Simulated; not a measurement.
# How TiTe2 absorbs and reflects light

What colour and refractive index does TiTe2 have at this level of theory?

Program: an electronic-structure code. Level of theory: DFT, PBE, plane-wave PAW, default files, scalar-relativistic, independent-particle optical response without local fields. Results are calculated unless marked as measured.

## 1. Starting point

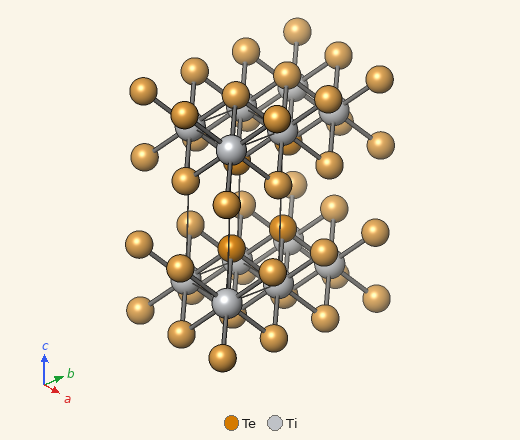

The cell as given, slightly off an axis (tellurium orange, titanium light grey). 1×2×1 cells are drawn. Some periodic images of atoms are drawn too.

## 2. Ground state and bands

First the ground state: is it a metal or has it a gap?

This step: DFT, PBE, plane-wave PAW, default files, scalar-relativistic, ground state.

Contents of input.yaml:

```yaml
crystal:
  lattice:
    - [3.777, 0.0, 0.0]
    - [-1.8885, 3.2709779501, 0.0]
    - [0.0, 0.0, 6.498]
  atoms:
    - { symbol: Te, position: [0.3333333333, 0.6666666667, 0.7372] }
    - { symbol: Te, position: [0.6666666667, 0.3333333333, 0.2628] }
    - { symbol: Ti, position: [0.0, 0.0, 0.0] }
kpoints:
  mp_grid: { grid: [7, 7, 4] }
  band_path:
    path:
      - [[0.0, 0.0, 0.0], [0.5, 0.0, 0.0], [0.33333333, 0.33333333, 0.0], [0.0, 0.0, 0.0], [0.0, 0.0, 0.5], [0.5, 0.0, 0.5], [0.33333333, 0.33333333, 0.5], [0.0, 0.0, 0.5]]
      - [[0.5, 0.0, 0.5], [0.5, 0.0, 0.0]]
      - [[0.33333333, 0.33333333, 0.0], [0.33333333, 0.33333333, 0.5]]
    npoints: 6
scf:
  occupations: { method: fermi_dirac, width: 0.05 }
  n_extra_bands: 7
hamiltonian:
  xc: pbe
  pseudopotentials: { kind: paw }
output:
  forces: true
  stress: true
  populations: true
  write_bands: true
  write_density: true
  write_potential: true
  elf: true
  volumetric_format: npy
```

Command:

```bash
> dft run input.yaml --threads 4 --pin off --max-ram 8192MiB --backend cpu --events-out ev --progress --plain --runs-dir out
```

Numbers of over 12 decimals in the logs are rounded to 6 here.

What it wrote:

```text
scf.n_extra_bands = 7 over 22 filled bands (N_el = 44.0): the run solves 29 bands
Engine: dft, x86_64-unknown-linux-gnu
Pseudopotentials: kind: paw
Pseudopotential: Te, paw, valence charge 16, recommended cutoff 420 eV (normal), Te.paw
Pseudopotential: Ti, paw, valence charge 12, recommended cutoff 420 eV (normal), Ti.paw
Functional definition: PBE
  parameter kappa = 0.804
  parameter beta = 0.066725
  exchange = pbe_x(kappa = kappa, mu = beta*pi^2/3)
  correlation = pbe_c(beta = beta)
Crystal: 3 atoms, lattice volume = 80.279 Å³
Basis set: ecut = 420 eV, 1581 PW (Γ), exchange–correlation on 54×54×90 points (8 copies of the dense FFT grid, shifted against one another)
Bands: 29, of which v1, the nominal top of the filled ones, is band 22 counted from 1 (21 counted from 0)
Symmetry: 12 space group operations
Space group: P-3m1 (ITA 164), of the structure as read, at distance tolerance 4.3e-5 Å
k-points: 28 of 196
Non-local potential: Te, projectors of the file, l = 0: 2, l = 1: 2, l = 2: 2, l = 3: 2
Non-local potential: Ti, projectors of the file, l = 0: 3, l = 1: 2, l = 2: 3, l = 3: 1
PAW form: soft (Blöchl's): semilocal exchange-correlation on the pseudo side does not see the compensation charge
PAW one-centre angular grid: Te, 590 points (default); XC on 64 Gauss nodes
PAW one-centre angular grid: Ti, 590 points (default); XC on 64 Gauss nodes
Initial density: superposition of atomic densities (neutral atoms: chi_scale 0, normalization atom), corrected by the library's trained network
Initial wavefunctions: pseudopotential atomic-orbital guess
Functional: x = pbe(κ = 0.804, μ = 0.219515), c = pbe(β = 0.066725)
SCF iter   1: F=—  HF=-16461.683690 eV  |F-HF|=—  |Δ(HF+E_count)|=         —  Δρ=3.12e-3  dr2=1.29e-2  ethr=1.77e-3  ⟨swp⟩=6.5  Hψ=3745  notcnv=0
preconditioner: auto → LDOS  [metal: Δε(μ)=0.104 eV  Ē_g=7.495 eV  σ=0.050 eV  W_gap=0.44  n_scr=22 (ndim 8)  ℏωp=16.6 eV  f_vac=0.014  D(μ)=1.25/eV (n_scr^D=2)  β→1.0]
SCF iter   2: F=—  HF=-16461.684675 eV  |F-HF|=—  |Δ(HF+E_count)|=   9.85e-4  Δρ=3.76e-3  dr2=2.20e-2  ethr=2.92e-5  ⟨swp⟩=2.0  Hψ=1801  notcnv=0  defer=18
SCF iter   3: F=—  HF=-16461.682088 eV  |F-HF|=—  |Δ(HF+E_count)|=   2.59e-3  Δρ=6.51e-4  dr2=7.20e-4  ethr=2.92e-5  ⟨swp⟩=2.8  Hψ=1178  notcnv=0  defer=18
SCF iter   4: F=—  HF=-16461.682028 eV  |F-HF|=—  |Δ(HF+E_count)|=   6.07e-5  Δρ=1.29e-4  dr2=2.35e-5  ethr=1.64e-6  ⟨swp⟩=1.3  Hψ=810  notcnv=0  defer=18
SCF iter   5: F=—  HF=-16461.682010 eV  |F-HF|=—  |Δ(HF+E_count)|=   1.78e-5  Δρ=3.99e-5  dr2=2.38e-6  ethr=5.33e-8  ⟨swp⟩=2.0  Hψ=1379  notcnv=0  defer=18
SCF iter   6: F=-16461.682010 eV  HF=-16461.682010 eV  |F-HF|=4.91e-8  |Δ(HF+E_count)|=   1.98e-7  Δρ=9.89e-6  dr2=4.56e-8  ethr=2.27e-10  ⟨swp⟩=10.7  Hψ=5746  notcnv=0
SCF 1 converged in 6 iterations: F = -16461.682010 eV  dr2 = 4.56e-8
  greatest PAW one-centre occupation: 0.999 electrons in one spin orbital (limit 2), on the Ti atom at site 2 (counted from 0), in its partial waves of l = 0
NSCF: frozen V_eff on 57 k-points
SCF converged after 6 iterations
Free energy (F): -16461.682010 eV
Harris-Foulkes:  -16461.682010 eV  (|F-HF|=4.91e-8)
Internal energy: -16461.671157 eV  (E = F + TS)
E sigma→0 (E₀):  -16461.676583 eV
Entropy (-TS):   -0.010853 eV (-3.618 meV/atom)
Fermi energy:    10.250542 eV
--- Per-component energies (eV) ---
  E_band       = -668.390869
  E_kinetic    = 633.172123
  E_local      = -3434.157863  (includes V_loc(G=0)·N_el)
  E_nonlocal   = -611.954132
  E_hartree    = 2003.355126
  E_xc         = -346.531406
  E_vxc        = -330.931290  (∫ρ·V_xc dr)
  E_paw        = -10372.613091  (= ΣΔE_a)
  E_vpaw       = -931.237022  (= ΣTr[D̂ρ^β])
  E_aug_tail   = -0.000223  (compensation charges beyond the density's cutoff)
  E_ewald      = -4332.941691
  E_smearing   = -0.010853  (= −TS)
  E_closure    = 0.000000  (closes the sum)
  Σ components = -16461.682010   (vs F -16461.682010, Δ=0.00e0)
--- Forces (eV/Å), atoms counted from 1 ---
  atom   1  Te     0.00000000    -0.00000000     0.01190819
  atom   2  Te     0.00000000     0.00000000    -0.01190819
  atom   3  Ti     0.00000000    -0.00000000     0.00000000
  max |Σ_I F_I| component: 1.05e-30 eV/Å
--- Stress (GPa, compression-positive) ---
        0.779159       0.000000      -0.000000
       -0.000000       0.779159      -0.000000
       -0.000000       0.000000       1.092662
  P = ⅓ Tr σ = 0.8837 GPa (8.837 kbar)
--- Band table (eV; the first three rows and the last of 28) ---
  k-point 0: bands = [... 18 lower, 8.5958, 10.6225, 10.6719, 10.6719, 10.8384, 11.3395, 11.3395, 13.3289, ... 3 higher]
  k-point 1: bands = [... 18 lower, 8.6307, 9.2516, 10.6661, 10.6661, 11.1723, 11.1723, 11.2183, 13.5498, ... 3 higher]
  k-point 2: bands = [... 18 lower, 8.6678, 8.6678, 10.6613, 10.6613, 11.0222, 11.0222, 11.2923, 13.7597, ... 3 higher]
  k-point 27: bands = [... 18 lower, 7.0685, 7.3123, 8.5104, 8.6323, 11.0980, 11.1901, 11.5165, 12.8701, ... 3 higher]
--- Löwdin populations: 3 sites ---
  site symbol       q [e]
     0     Te     16.1636
     1     Te     16.1636
     2     Ti     11.4844
  spilling = 0.004281 (of n_electrons = 44.000000)
```

The job ended after 7.2 s (4 threads of Intel Xeon Platinum 8488C (Sapphire Rapids), shared host; peak memory 0.53 GiB).

The column dr2 measures how far the density is from self-consistency, as an energy; F and HF (Harris–Foulkes) agree once it is small.

Read-outs, printed or worked out from the files:

| Item | Value |
| --- | --- |
| free energy | -16461.6820 eV |
| Fermi energy | 10.25 eV |
| electrons | 44 |
| symmetry operations | 12 |
| pressure | 0.8837 GPa |
| volume | 80.28 Å³ |
| gap on the path | 0 eV |

There are states at the Fermi level within the smearing, so the occupations stay smeared and the carriers get a Drude term. The cell is left with a pressure of 0.9 GPa and forces up to 0.01 eV/Å, as it stands unrelaxed at this level.

Electronic bands along the path, in eV, zero at the Fermi level; # counts the bands kept:

```csv
point,#5,#6,#7,#8,#9,#10,#11,#12
Γ,-1.66,0.37,0.42,0.42,0.59,1.09,1.09,3.08
M,-2.70,-2.38,-1.73,-1.11,0.04,1.18,1.50,2.44
K,-3.64,-2.34,-2.33,-2.33,1.00,1.45,1.45,2.09
Γ,-1.66,0.37,0.42,0.42,0.59,1.09,1.09,3.08
A,-1.58,-1.58,0.41,0.41,0.77,0.77,1.04,3.51
L,-2.39,-2.00,-0.96,-0.59,-0.24,1.17,1.48,2.63
H,-3.67,-3.20,-1.69,-1.69,1.01,1.02,1.02,3.01
A,-1.58,-1.58,0.41,0.41,0.77,0.77,1.04,3.51
jump to L,-2.39,-2.00,-0.96,-0.59,-0.24,1.17,1.48,2.63
M,-2.70,-2.38,-1.73,-1.11,0.04,1.18,1.50,2.44
jump to K,-3.64,-2.34,-2.33,-2.33,1.00,1.45,1.45,2.09
H,-3.67,-3.20,-1.69,-1.69,1.01,1.02,1.02,3.01
```

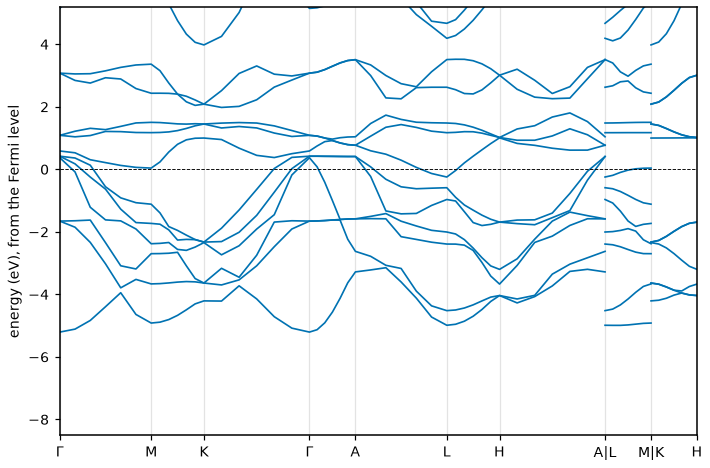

Electronic bands along the path.

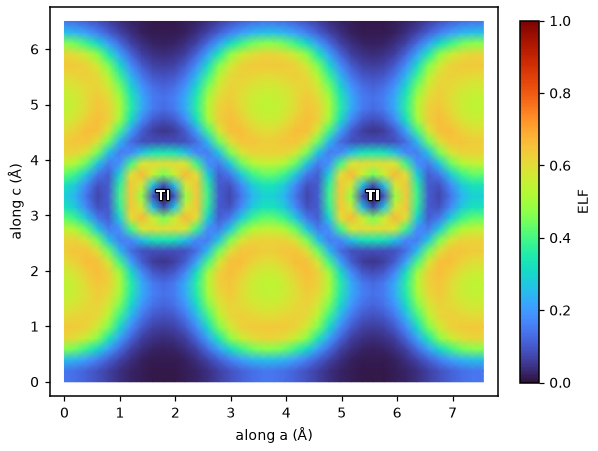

ELF in the ac plane at fractional y = 0.000, with atoms of Ti within 0.2 Å of it. It is the smooth field of the valence electrons, not physical close to the nuclei. The map starts off the cell's origin, so that atoms lie inside it.

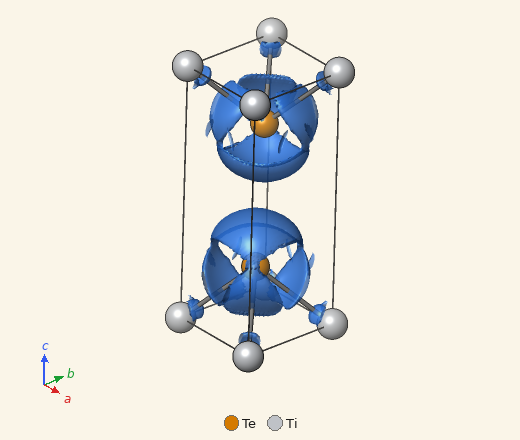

Surface of ELF = 0.65. Bonds to atoms that aren't drawn are left out.

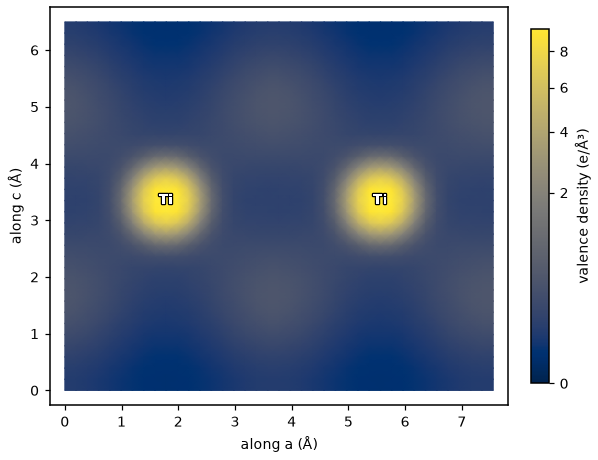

Valence density in the ac plane at fractional y = 0.000, with atoms of Ti within 0.2 Å of it. It is the smooth field of the valence electrons, not physical close to the nuclei. The map starts off the cell's origin, so that atoms lie inside it. The colour scale is stretched toward low values.

## 3. Spectrum

The spectrum is a sum over vertical transitions between filled and empty bands at the fixed density, so many empty bands are needed.

This step: DFT, PBE, plane-wave PAW, default files, scalar-relativistic, independent-particle optical response without local fields.

input.yaml, the sections that differ from step 2:

```yaml
kpoints:
  mp_grid: { grid: [9, 9, 5] }
scf:
  occupations: { method: fermi_dirac, width: 0.05 }
output:
  optics:
    e_range: [0, 20]
    de: 0.05
    sigma: 0.1
    drude_damping: 0.1
    nscf_kmesh: { grid: [12, 12, 5] }
    bands: { spectra_wanted_up_to: 20 }
# crystal, hamiltonian: as in step 2
```

What it wrote:

```text
[...]
Crystal: 3 atoms, lattice volume = 80.279 Å³
Basis set: ecut = 420 eV, 1581 PW (Γ)
Bands: 27, of which v1, the nominal top of the filled ones, is band 22 counted from 1 (21 counted from 0)
Symmetry: 12 space group operations
[...]
k-points: 50 of 405
[...]
SCF iter   1: F=—  HF=-16461.682366 eV  |F-HF|=—  |Δ(HF+E_count)|=         —  Δρ=3.14e-3  dr2=1.47e-2  ethr=1.77e-3  ⟨swp⟩=6.0  Hψ=6063  notcnv=0
[...]
SCF iter   9: F=-16461.680787 eV  HF=-16461.680787 eV  |F-HF|=0.00e0  |Δ(HF+E_count)|=  8.00e-11  Δρ=8.78e-8  dr2=5.45e-12  ethr=1.00e-12  ⟨swp⟩=2.2  Hψ=4266  notcnv=0
SCF 1 converged in 9 iterations: F = -16461.680787 eV  dr2 = 5.45e-12
[...]
NSCF: frozen V_eff on 81 k-points
output.optics: what the bands over the 67 summed would add to eps1, eps2 and the energy-loss function is held between a lower and an upper bound (8 Lanczos steps). eps1, eps2 and their loss function (loss_summed_bands) are given on every row as the summed bands alone make them. Along an axis, on a row where the two bounds hold the loss function to about 1 % of the greater of itself and 0.5 % of |1/eps|, its cell (loss_completed) is given, with the completed eps1 and eps2 that it is formed of (a cell that is left empty reads nan in the table and null in the record). The two bounds hold it so along every axis on all 400 rows up to 20.000 eV. [rest of the remark cut]
SCF converged after 9 iterations
Free energy (F): -16461.680787 eV
[...]
Internal energy: -16461.668891 eV  (E = F + TS)
E sigma→0 (E₀):  -16461.674839 eV
Entropy (-TS):   -0.011896 eV (-3.965 meV/atom)
Fermi energy:    10.273036 eV
[...]
--- Band table (eV; the first three rows and the last of 50) ---
  k-point 0: bands = [... 18 lower, 8.5919, 10.6228, 10.6690, 10.6690, 10.8409, 11.3382, 11.3382, 13.3270, ... 1 higher]
  k-point 1: bands = [... 18 lower, 8.6157, 9.6123, 10.6650, 10.6650, 11.1769, 11.2206, 11.2206, 13.4811, ... 1 higher]
  k-point 2: bands = [... 18 lower, 8.6564, 8.6564, 10.6592, 10.6592, 11.0492, 11.0492, 11.2831, 13.7175, ... 1 higher]
  k-point 49: bands = [... 18 lower, 6.4745, 7.1846, 8.5098, 8.5098, 11.2574, 11.2983, 11.2983, 13.1550, ... 1 higher]
```

Run time: 7.7 min. Hardware: 4 threads; peak memory 1.7 GiB; 31 min of CPU time.

Numbers from this step:

* main peak of the optical conductivity above 1 eV, first axis: 7.272 eV
* centre of weight of the strongest loss peak in the window: 17.28 eV
* Drude plasma energy, first axis: 3.447 eV
* bands summed: 67
* spectra valid up to: 28.55 eV
* program's estimate of the k-sum error in Im epsilon: 0.05 %
* electrons in the f-sum: 31.46

The Im ε has structure finer than the step of the table below, so its rows give means over 2 eV, whole bins alone (the curve runs from 0.3 to 20 eV). Peaks (eV: height): E ∥ x or y 0.7: 49.9; E ∥ z 2.9: 17.4, 6.8: 8.19.

The Im ε by photon energy; means over each step:

```csv
photon energy (eV),E ∥ x or y,E ∥ z
2,15.0,11.9
4,9.06,11.3
6,4.32,6.70
8,5.79,5.23
10,2.58,2.71
12,1.46,1.29
14,0.715,0.644
16,0.324,0.320
18,0.205,0.195
```

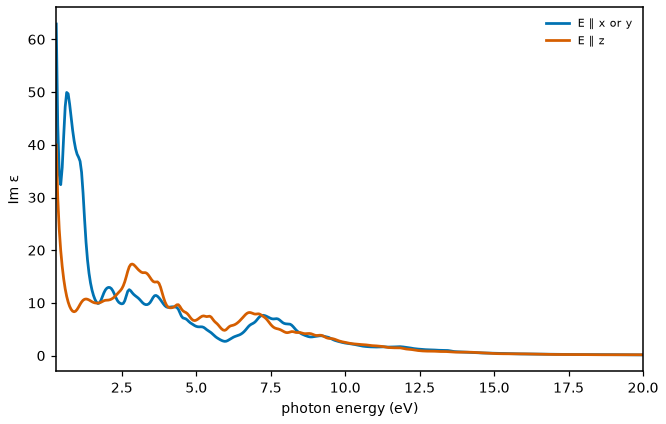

Im ε against photon energy.

The Re ε by photon energy:

```csv
photon energy (eV),E ∥ x or y,E ∥ z
2,2.41,11.2
4,-0.677,-1.27
6,0.804,0.851
8,-1.82,-2.08
10,-2.04,-2.18
12,-1.21,-1.52
14,-0.783,-0.671
16,-0.224,-0.216
18,0.144,0.128
20,0.360,0.359
```

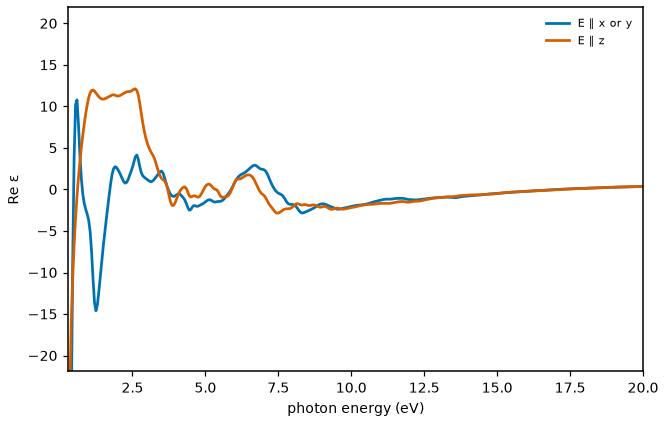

Re ε against photon energy. Below 1 eV the curve runs off the scale.

[end of part 1 of 2]

[Logs are printed without paths, hosts, clocks, repeated set-up lines and the standing remarks that a program may print on its own settings, such as how far it seeks lower states.]

[Hosts, paths, dates, database ids (printed as entryN), source tags and the programs' standing remarks are cut or masked in the printed files.]
